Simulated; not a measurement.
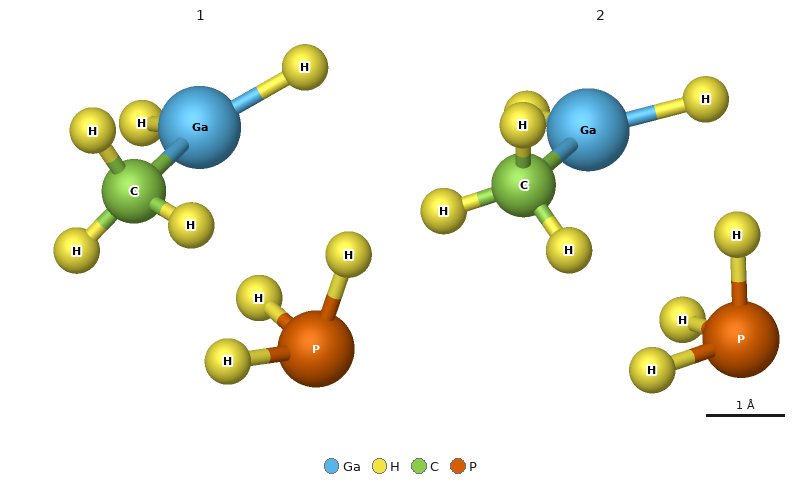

Two geometries of CH$_{8}$GaP, drawn at one scale. One is the start of a relaxation, the other its converged end. Style: ball-and-stick. Shown from a free direction.

The calculation used RKS PBE0-D4/def2-SVP. Settings: no spin polarisation; force threshold 0.03 eV/Å; at most 50 steps.

### Which one is relaxed?

Structure 1 is the relaxed one. The run was meant to prepare an end point of a later path (reaction) calculation, from a guessed geometry; whether the relaxed structure still is that end point isn't judged here. The atom that moves furthest after the best rigid fit is an H atom (0.69 Å). By element the largest moves are H 0.69 Å, P 0.35 Å, C 0.17 Å, Ga 0.15 Å. Near-neighbour distances that change, for instance: Ga–P 3.487 → 3.380 Å. Over 11 geometry steps the energy falls by 2.78 kcal/mol. The largest force component goes from 0.36 to 0.012 eV/Å.

Time and hardware: the PBE0-D4/def2-SVP relaxation behind this (11 atoms in its input) took 28 s (wall time) on 2 threads of Arm Neoverse V2, with a peak memory of 0.23 GiB. The host was shared with other jobs. The program was a development build.
